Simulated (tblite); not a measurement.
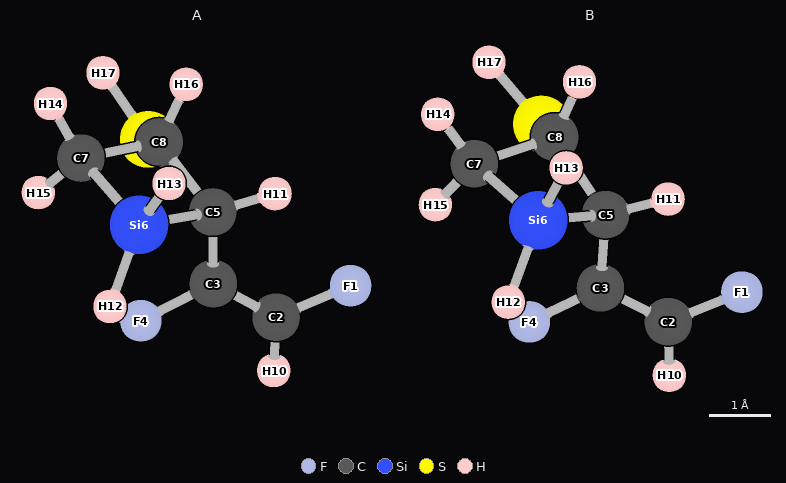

Two geometries of C₅H₈F₂SSi, drawn at one scale. One is the start of a relaxation, the other its converged end. Style: ball-and-stick. Shown from a free direction.

These are results of tblite 0.8.0, GFN2-xTB geometry optimisation, gas phase, not measurements. 

Which of the two is the end point?

Structure A is the relaxed one. After 77 geometry steps the energy has fallen by 0.395 eV. An H atom moves most after the best rigid fit: 0.29 Å. By element the largest moves are H 0.29 Å, S 0.26 Å, F 0.21 Å, C 0.13 Å, Si 0.13 Å. Among the contacts that change: C–C 1.586 → 1.545 Å, H–Si 1.489 → 1.454 Å, C–C 1.352 → 1.326 Å, C–C 1.559 → 1.534 Å. Among the angles between lasting bonds that change: Si–C–H 109.6° → 120.5°, C–C–C 120.4° → 128.1°, F–C–C 121.4° → 115.1°. Cost: 1.1 s on 1 thread of Arm Neoverse N1 (shared host).
